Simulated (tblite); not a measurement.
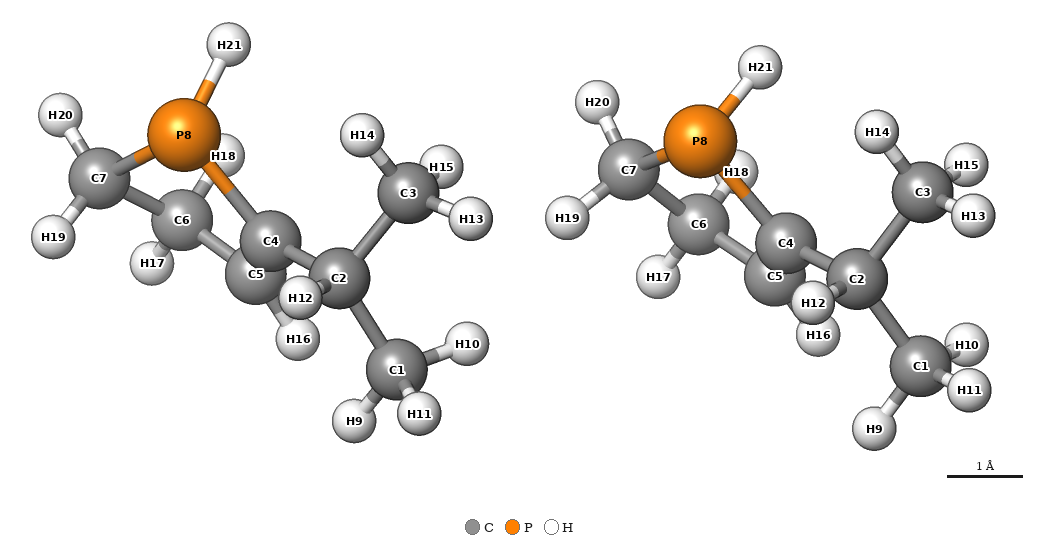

Two geometries of C$_{7}$H$_{13}$P, drawn at one scale. One is the start of a relaxation, the other its converged end. A ball-and-stick model, seen from a free direction.

Level of theory: GFN2-xTB geometry optimisation, gas phase (tblite). 

Question: Which geometry has the lower energy?

Answer: The right one is the relaxed one. After 104 geometry steps the energy has fallen by 87.8 kJ/mol. The atom that moves furthest after the best rigid fit is H11 (0.55 Å). By element the largest moves are H 0.55 Å, P 0.20 Å, C 0.19 Å. Near-neighbour distances that change, for instance: P8–H21 1.468 → 1.410 Å, C5–C6 1.455 → 1.498 Å, C1–H11 1.125 → 1.088 Å, C5–H16 1.114 → 1.079 Å. Among the angles between lasting bonds that change: C4–P8–H21 109.7° → 94.2°, C6–C7–P8 94.9° → 107.4°, H19–C7–H20 116.6° → 107.7°. Groups turn about C1–C2 by about 30°.

Timing: the GFN2-xTB geometry optimisation behind this (21 atoms in its input) took 0.77 s of wall time on one thread of Arm Neoverse V1, with a peak memory of 0.18 GiB. The host was shared with other jobs.
